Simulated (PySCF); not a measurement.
(HMg-mu-Me)2 (C₂H₈Mg₂).

Computed with PySCF, PBE/def2-SVPD, geometry: GFN2-xTB. No frequency check shows the geometry to be a minimum. GFN2-xTB bond lengths at metals and heavier atoms can be off by up to 0.1 Å and shapes distorted, which carries into these values.

Cartesian coordinates (Å):

```
Mg1     -0.8651    1.0847   -0.2270
H2      -1.1662    2.4699   -1.0778
C3       1.6707    0.8033    0.3902
Mg4      0.8651   -1.0847   -0.2270
H5       1.1662   -2.4699   -1.0778
C6      -1.6707   -0.8033    0.3902
H7       1.7132    1.4656   -0.4904
H8       2.6881    0.8104    0.8010
H9       1.0571    1.3235    1.1502
H10     -1.7132   -1.4656   -0.4904
H11     -2.6881   -0.8104    0.8010
H12     -1.0571   -1.3235    1.1502
```

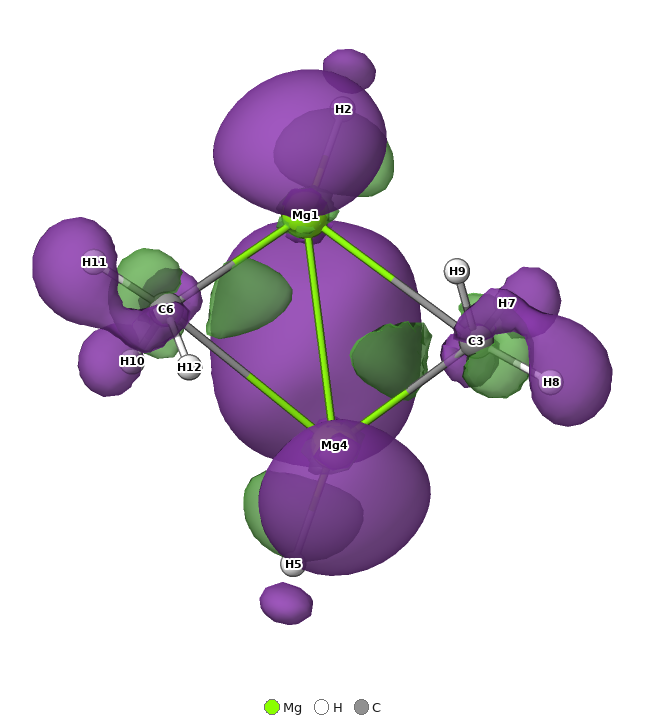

Fukui function f⁺ = ρ(N+1) − ρ(N) at fixed geometry, surfaces at ±0.008 e/Å³ (purple positive, green negative).

> On which atoms does the density change most on addition of an electron?

f⁺ (Hirshfeld-condensed) is largest on Mg1 and Mg4 (0.36 each); the vertical electron affinity is 0.06 eV (the stability of the anion's solution wasn't checked; the anion's highest orbital has positive energy, so this value and f⁺ depend on the basis). Condensed values hint at sites of nucleophilic attack but needn't mark the atom that reacts. Orbital relaxation makes it negative in places (0.11 e in all).

Cost: the PySCF run behind this (12 atoms in its input) took 2.1 min on one thread of Arm Neoverse V1. The host was shared with other jobs.
